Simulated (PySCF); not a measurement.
# C2H8SSeSi: core binding energies at several levels of theory, part 3 of 4

PySCF 2.14.0. Atoms count from 0.

## Step 8: X-ray photoelectron lines: SCAN, X2C

Job settings and geometry (Å):

```
{"job": {"kind": "xps", "basis": "pcX-1"}, "charge": 0, "multiplicity": 1}
C     -2.256105     0.036511     0.384186
S     -1.825865    -0.688121    -1.231391
Si     0.259287    -0.245926    -1.311818
Se     1.321774    -1.207690     0.464927
C      2.589250     0.234379     0.847455
H     -1.564826    -0.313211     1.163770
H     -3.272940    -0.303007     0.621689
H     -2.246958     1.134761     0.339659
H      0.698396    -0.776907    -2.634150
H      0.555715     1.220010    -1.227228
H      3.048296    -0.007398     1.815071
H      3.370241     0.284736     0.078812
H      2.068372     1.197413     0.924704
```

With the program's defaults for keys left out, this is: delta-SCF UKS SCAN, pcX-1 on the ionised atom, pcseg-1 elsewhere, spin-free X2C.

The program printed:

```text
ground state, core basis on atom 0 (C), 141 functions
  cycle   1  E = -3193.62846830  |g| = 3.81e-01
  cycle   2  E = -3193.59647962  |g| = 4.98e-01
  cycle   3  E = -3193.67168377  |g| = 7.60e-02
  cycle   4  E = -3193.67370871  |g| = 2.41e-02
  cycle   5  E = -3193.67390499  |g| = 6.03e-03
  cycle   6  E = -3193.67392426  |g| = 2.23e-03
  cycle   7  E = -3193.67392532  |g| = 7.83e-04
  cycle   8  E = -3193.67392658  |g| = 1.52e-04
  E(ground) = -3193.73409986 Eh
hole in C 1s of atom 0
  cycle   1  E = -3182.39748732  |g| = 1.50e+00
  cycle   2  E = -3180.27511662  |g| = 2.17e+00
  cycle   3  E = -3182.31661186  |g| = 9.44e-01
  cycle   4  E = -3182.91522516  |g| = 3.26e-01
  cycle   5  E = -3182.95730404  |g| = 1.48e-01
  cycle   6  E = -3182.96796080  |g| = 4.72e-02
  cycle   7  E = -3182.96934429  |g| = 9.19e-03
  cycle   8  E = -3182.96939734  |g| = 4.30e-03
  cycle   9  E = -3182.96941777  |g| = 1.61e-03
  cycle  10  E = -3182.96942153  |g| = 8.52e-04
  cycle  11  E = -3182.96942145  |g| = 5.14e-04
  cycle  12  E = -3182.96942129  |g| = 1.78e-04
  E(ion) = -3183.03022597 Eh   <S^2> = 0.7740   hole on atom = 1.000   binding energy = 291.267 eV
ground state, core basis on atom 1 (S), 153 functions
  cycle   1  E = -3193.81925091  |g| = 2.63e-01
  cycle   2  E = -3193.81866248  |g| = 6.65e-02
  cycle   3  E = -3193.81764144  |g| = 9.07e-02
  cycle   4  E = -3193.81991596  |g| = 4.41e-03
  cycle   5  E = -3193.81991991  |g| = 2.24e-03
  cycle   6  E = -3193.81992269  |g| = 3.88e-04
  E(ground) = -3193.86453621 Eh
hole in S 1s of atom 1
  cycle   1  E = -3101.58768568  |g| = 5.08e+00
  cycle   2  E = -3100.34103961  |g| = 2.46e+00
  cycle   3  E = -3092.32956538  |g| = 3.02e+00
  cycle   4  E = -3102.74387611  |g| = 3.46e-01
  cycle   5  E = -3102.72950262  |g| = 3.77e-01
  cycle   6  E = -3102.81101343  |g| = 5.40e-02
  cycle   7  E = -3102.81269366  |g| = 2.56e-02
  cycle   8  E = -3102.81305476  |g| = 1.08e-02
  cycle   9  E = -3102.81311401  |g| = 3.47e-03
  cycle  10  E = -3102.81312101  |g| = 5.12e-04
  cycle  11  E = -3102.81312152  |g| = 1.61e-04
  E(ion) = -3102.85031686 Eh   <S^2> = 0.7515   hole on atom = 1.000   binding energy = 2476.623 eV
hole in S 2p of atom 1
  cycle   1  E = -3187.14528117  |g| = 1.52e+00
  cycle   2  E = -3185.57722071  |g| = 1.70e+00
  cycle   3  E = -3187.02491480  |g| = 8.90e-01
  cycle   4  E = -3187.56982174  |g| = 1.77e-01
  cycle   5  E = -3187.58970944  |g| = 9.32e-02
  cycle   6  E = -3187.59434735  |g| = 3.63e-02
  cycle   7  E = -3187.59512901  |g| = 1.15e-02
  cycle   8  E = -3187.59522317  |g| = 2.56e-03
  cycle   9  E = -3187.59522754  |g| = 1.33e-03
  cycle  10  E = -3187.59522715  |g| = 5.84e-04
  cycle  11  E = -3187.59522626  |g| = 2.81e-04
  E(ion) = -3187.64805609 Eh   <S^2> = 0.7532   hole on atom = 1.001   binding energy = 169.159 eV
  2p3/2 = 168.927 eV   2p1/2 = 170.170 eV
ground state, core basis on atom 2 (Si), 153 functions
  cycle   1  E = -3193.77091726  |g| = 1.83e-01
  cycle   2  E = -3193.77064454  |g| = 4.91e-02
  cycle   3  E = -3193.77025809  |g| = 5.52e-02
  cycle   4  E = -3193.77129111  |g| = 7.74e-03
  cycle   5  E = -3193.77129983  |g| = 1.55e-03
  cycle   6  E = -3193.77130428  |g| = 2.55e-04
  E(ground) = -3193.78898302 Eh
hole in Si 1s of atom 2
  cycle   1  E = -3124.81079903  |g| = 4.35e+00
  cycle   2  E = -3124.19226499  |g| = 2.40e+00
  cycle   3  E = -3124.69322095  |g| = 1.22e+00
  cycle   4  E = -3125.75999361  |g| = 4.23e-01
  cycle   5  E = -3125.88084098  |g| = 9.06e-02
  cycle   6  E = -3125.88405048  |g| = 4.57e-02
  cycle   7  E = -3125.88529635  |g| = 1.60e-02
  cycle   8  E = -3125.88547707  |g| = 4.57e-03
  cycle   9  E = -3125.88549086  |g| = 1.69e-03
  cycle  10  E = -3125.88549364  |g| = 6.70e-04
  cycle  11  E = -3125.88549355  |g| = 2.57e-04
  E(ion) = -3125.91246850 Eh   <S^2> = 0.7528   hole on atom = 1.000   binding energy = 1847.014 eV
hole in Si 2p of atom 2
  cycle   1  E = -3189.47086732  |g| = 1.24e+00
  cycle   2  E = -3188.78985628  |g| = 1.45e+00
  cycle   3  E = -3189.62034984  |g| = 4.99e-01
  cycle   4  E = -3189.79874285  |g| = 1.31e-01
  cycle   5  E = -3189.80909606  |g| = 3.85e-02
  cycle   6  E = -3189.80995745  |g| = 1.35e-02
  cycle   7  E = -3189.81005963  |g| = 4.82e-03
  cycle   8  E = -3189.81007409  |g| = 1.54e-03
  cycle   9  E = -3189.81007586  |g| = 5.47e-04
  cycle  10  E = -3189.81007721  |g| = 2.64e-04
  E(ion) = -3189.84022674 Eh   <S^2> = 0.7520   hole on atom = 1.003   binding energy = 107.451 eV
  2p3/2 = 107.276 eV   2p1/2 = 107.898 eV
ground state, core basis on atom 4 (C), 141 functions
  cycle   1  E = -3193.67349187  |g| = 4.91e-02
  cycle   2  E = -3193.67250655  |g| = 7.24e-02
  cycle   3  E = -3193.67415061  |g| = 7.83e-03
  cycle   4  E = -3193.67416698  |g| = 3.07e-03
  cycle   5  E = -3193.67417079  |g| = 1.22e-03
  cycle   6  E = -3193.67417231  |g| = 1.27e-04
  E(ground) = -3193.73388968 Eh
hole in C 1s of atom 4
  cycle   1  E = -3182.39721222  |g| = 1.50e+00
  cycle   2  E = -3180.35234760  |g| = 2.16e+00
  cycle   3  E = -3182.47253860  |g| = 8.20e-01
  cycle   4  E = -3182.92138748  |g| = 3.09e-01
  cycle   5  E = -3182.96688946  |g| = 1.25e-01
  cycle   6  E = -3182.97515065  |g| = 3.18e-02
  cycle   7  E = -3182.97577182  |g| = 7.52e-03
  cycle   8  E = -3182.97580471  |g| = 3.13e-03
  cycle   9  E = -3182.97581087  |g| = 1.07e-03
  cycle  10  E = -3182.97581339  |g| = 5.13e-04
  cycle  11  E = -3182.97581352  |g| = 1.79e-04
  E(ion) = -3183.03512928 Eh   <S^2> = 0.7722   hole on atom = 1.000   binding energy = 291.128 eV
```

Run time: 30 s. Hardware: 1 thread of Arm Neoverse V2, shared host; peak memory 0.53 GiB.

Binding energies by hole, beside the orbital energy of the ground state; the difference holds orbital relaxation and, for a density functional, its self-interaction error:

```csv
hole,stands for,environment,ΔSCF (eV; 2p as the shell's mean),−ε (eV),⟨S²⟩
C1s on C0,C0,methyl carbon bonded to S,291.27,274.5,0.774
S1s on S1,S1,"sulfur bonded to C, Si",2476.62,2414.8,0.751
S2p on S1,S1,"sulfur bonded to C, Si",169.34,158.0,0.753
Si1s on Si2,Si2,"silicon bonded to S, Se, 2 H",1847.01,1794.3,0.753
Si2p on Si2,Si2,"silicon bonded to S, Se, 2 H",107.48,97.1,0.752
C1s on C4,C4,methyl carbon bonded to Se,291.13,274.5,0.772
```

With the spin-orbit splitting: S1 2p3/2 168.93, 2p1/2 170.17 eV; Si2 2p3/2 107.28, 2p1/2 107.90 eV. The table gives each 2p level as the mean over the whole 2p shell (two parts 2p3/2, one part 2p1/2), which differs a little from the single hole in the log.

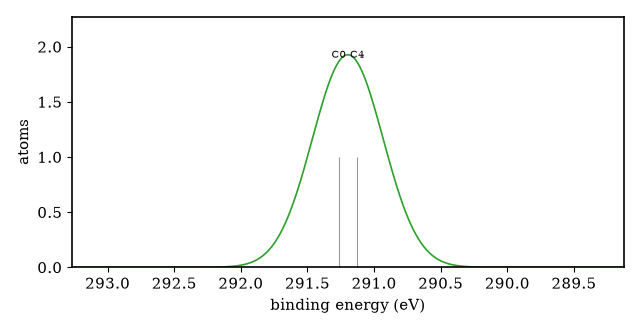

The C1s photoelectron lines, weighted by the number of atoms. Lines are broadened to a width of 0.60 eV (Gaussian).

## Step 9: Core-electron binding energies: SCAN, X2C

Same as in step 8 but for these lines:

```diff
@@ -1,2 +1,2 @@
-{"job": {"kind": "xps", "basis": "pcX-1"}, "charge": 0, "multiplicity": 1}
+{"job": {"kind": "xps", "basis": "def2-TZVP"}, "charge": 0, "multiplicity": 1}
 C     -2.256105     0.036511     0.384186
```

Method: delta-SCF UKS SCAN, def2-TZVP on the ionised atom, pcseg-1 elsewhere, spin-free X2C.

The program printed:

```text
ground state, core basis on atom 0 (C), 148 functions
  cycle   1  E = -3193.64594523  |g| = 3.87e-01
  cycle   2  E = -3193.61123410  |g| = 5.14e-01
  cycle   3  E = -3193.69064255  |g| = 7.82e-02
  cycle   4  E = -3193.69279292  |g| = 2.40e-02
  cycle   5  E = -3193.69298929  |g| = 6.32e-03
  cycle   6  E = -3193.69299956  |g| = 2.27e-03
  cycle   7  E = -3193.69300027  |g| = 8.04e-04
  cycle   8  E = -3193.69300188  |g| = 1.63e-04
  E(ground) = -3193.75371804 Eh
hole in C 1s of atom 0
  cycle   1  E = -3182.41483810  |g| = 1.47e+00
  cycle   2  E = -3180.29972523  |g| = 2.04e+00
  cycle   3  E = -3182.22289916  |g| = 1.01e+00
  cycle   4  E = -3182.91362640  |g| = 3.46e-01
  cycle   5  E = -3182.95771910  |g| = 1.66e-01
  cycle   6  E = -3182.97249983  |g| = 5.16e-02
  cycle   7  E = -3182.97414511  |g| = 1.17e-02
  cycle   8  E = -3182.97422981  |g| = 5.21e-03
  cycle   9  E = -3182.97425121  |g| = 1.79e-03
  cycle  10  E = -3182.97425580  |g| = 1.04e-03
  cycle  11  E = -3182.97425564  |g| = 6.05e-04
  cycle  12  E = -3182.97425828  |g| = 2.42e-04
  E(ion) = -3183.03513517 Eh   <S^2> = 0.7729   hole on atom = 1.000   binding energy = 291.667 eV
ground state, core basis on atom 1 (S), 150 functions
  cycle   1  E = -3193.71090777  |g| = 5.08e-02
  cycle   2  E = -3193.71000735  |g| = 7.16e-02
  cycle   3  E = -3193.71160702  |g| = 8.39e-03
  cycle   4  E = -3193.71162080  |g| = 2.20e-03
  cycle   5  E = -3193.71161977  |g| = 4.71e-04
  E(ground) = -3193.75893454 Eh
hole in S 1s of atom 1
  cycle   1  E = -3101.45935102  |g| = 3.45e+00
  cycle   2  E = -3099.91946839  |g| = 2.24e+00
  cycle   3  E = -3093.57913542  |g| = 2.73e+00
  cycle   4  E = -3102.47754328  |g| = 3.32e-01
  cycle   5  E = -3102.49082163  |g| = 3.17e-01
  cycle   6  E = -3102.54870279  |g| = 6.15e-02
  cycle   7  E = -3102.55121177  |g| = 2.48e-02
  cycle   8  E = -3102.55159006  |g| = 8.91e-03
  cycle   9  E = -3102.55163234  |g| = 3.40e-03
  cycle  10  E = -3102.55163821  |g| = 6.96e-04
  cycle  11  E = -3102.55163855  |g| = 1.82e-04
  E(ion) = -3102.59301738 Eh   <S^2> = 0.7515   hole on atom = 1.000   binding energy = 2480.751 eV
hole in S 2p of atom 1
  cycle   1  E = -3187.03062717  |g| = 1.47e+00
  cycle   2  E = -3185.24488674  |g| = 1.75e+00
  cycle   3  E = -3186.90489621  |g| = 8.80e-01
  cycle   4  E = -3187.45490571  |g| = 1.53e-01
  cycle   5  E = -3187.46764707  |g| = 1.03e-01
  cycle   6  E = -3187.47359762  |g| = 3.19e-02
  cycle   7  E = -3187.47415252  |g| = 1.20e-02
  cycle   8  E = -3187.47425462  |g| = 2.43e-03
  cycle   9  E = -3187.47425752  |g| = 1.20e-03
  cycle  10  E = -3187.47425934  |g| = 6.44e-04
  cycle  11  E = -3187.47426224  |g| = 2.73e-04
  E(ion) = -3187.52986740 Eh   <S^2> = 0.7535   hole on atom = 1.001   binding energy = 169.502 eV
  2p3/2 = 169.256 eV   2p1/2 = 170.476 eV
ground state, core basis on atom 2 (Si), 150 functions
  cycle   1  E = -3193.72198675  |g| = 4.78e-02
  cycle   2  E = -3193.72175067  |g| = 4.57e-02
  cycle   3  E = -3193.72220055  |g| = 1.55e-02
  cycle   4  E = -3193.72227660  |g| = 1.41e-03
  cycle   5  E = -3193.72227687  |g| = 7.29e-04
  cycle   6  E = -3193.72227779  |g| = 2.16e-04
  E(ground) = -3193.74103354 Eh
hole in Si 1s of atom 2
  cycle   1  E = -3124.74433335  |g| = 2.95e+00
  cycle   2  E = -3123.85242568  |g| = 2.16e+00
  cycle   3  E = -3124.64789460  |g| = 1.12e+00
  cycle   4  E = -3125.63848284  |g| = 2.94e-01
  cycle   5  E = -3125.69442123  |g| = 7.93e-02
  cycle   6  E = -3125.69762536  |g| = 3.64e-02
  cycle   7  E = -3125.69839815  |g| = 1.45e-02
  cycle   8  E = -3125.69855511  |g| = 3.72e-03
  cycle   9  E = -3125.69856166  |g| = 1.59e-03
  cycle  10  E = -3125.69856503  |g| = 6.70e-04
  cycle  11  E = -3125.69856380  |g| = 2.83e-04
  E(ion) = -3125.72630905 Eh   <S^2> = 0.7527   hole on atom = 1.000   binding energy = 1850.775 eV
hole in Si 2p of atom 2
  cycle   1  E = -3189.42309399  |g| = 1.19e+00
  cycle   2  E = -3188.56683944  |g| = 1.50e+00
  cycle   3  E = -3189.53771923  |g| = 5.38e-01
  cycle   4  E = -3189.74559072  |g| = 1.38e-01
  cycle   5  E = -3189.75707155  |g| = 4.22e-02
  cycle   6  E = -3189.75811563  |g| = 1.51e-02
  cycle   7  E = -3189.75825561  |g| = 3.95e-03
  cycle   8  E = -3189.75826397  |g| = 1.63e-03
  cycle   9  E = -3189.75826549  |g| = 5.31e-04
  cycle  10  E = -3189.75826666  |g| = 2.35e-04
  E(ion) = -3189.79046297 Eh   <S^2> = 0.7519   hole on atom = 1.003   binding energy = 107.501 eV
  2p3/2 = 107.324 eV   2p1/2 = 107.936 eV
ground state, core basis on atom 4 (C), 148 functions
  cycle   1  E = -3193.69423277  |g| = 2.39e-02
  cycle   2  E = -3193.69416827  |g| = 2.68e-02
  cycle   3  E = -3193.69436869  |g| = 7.01e-03
  cycle   4  E = -3193.69438797  |g| = 1.29e-03
  cycle   5  E = -3193.69438891  |g| = 6.93e-04
  cycle   6  E = -3193.69438800  |g| = 1.03e-04
  E(ground) = -3193.75445445 Eh
hole in C 1s of atom 4
  cycle   1  E = -3182.41593859  |g| = 1.47e+00
  cycle   2  E = -3180.37358975  |g| = 2.03e+00
  cycle   3  E = -3182.39182938  |g| = 8.86e-01
  cycle   4  E = -3182.93285502  |g| = 3.02e-01
  cycle   5  E = -3182.96924552  |g| = 1.42e-01
  cycle   6  E = -3182.98032409  |g| = 3.10e-02
  cycle   7  E = -3182.98090927  |g| = 8.30e-03
  cycle   8  E = -3182.98095387  |g| = 3.42e-03
  cycle   9  E = -3182.98096321  |g| = 1.39e-03
  cycle  10  E = -3182.98096392  |g| = 5.63e-04
  cycle  11  E = -3182.98096407  |g| = 2.78e-04
  E(ion) = -3183.04031382 Eh   <S^2> = 0.7706   hole on atom = 1.000   binding energy = 291.547 eV
```

It took 33 s on 1 thread of Arm Neoverse V2, shared host; peak memory 0.52 GiB.

Binding energies by hole, beside the orbital energy of the ground state; the difference holds orbital relaxation and, for a density functional, its self-interaction error:

```csv
hole,stands for,environment,ΔSCF (eV; 2p as the shell's mean),−ε (eV),⟨S²⟩
C1s on C0,C0,methyl carbon bonded to S,291.67,274.5,0.773
S1s on S1,S1,"sulfur bonded to C, Si",2480.75,2416.0,0.751
S2p on S1,S1,"sulfur bonded to C, Si",169.66,158.2,0.754
Si1s on Si2,Si2,"silicon bonded to S, Se, 2 H",1850.77,1795.2,0.753
Si2p on Si2,Si2,"silicon bonded to S, Se, 2 H",107.53,97.1,0.752
C1s on C4,C4,methyl carbon bonded to Se,291.55,274.5,0.771
```

With the spin-orbit splitting: S1 2p3/2 169.26, 2p1/2 170.48 eV; Si2 2p3/2 107.32, 2p1/2 107.94 eV. The table gives each 2p level as the mean over the whole 2p shell (two parts 2p3/2, one part 2p1/2), which differs a little from the single hole in the log.

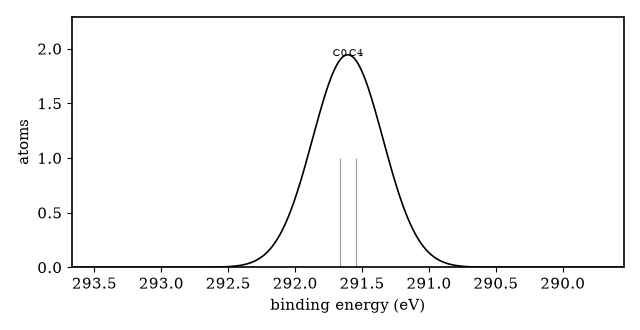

The C1s photoelectron lines, weighted by the number of atoms. Lines are broadened to a width of 0.60 eV (Gaussian).

(Part 3 of 4 ends here.)
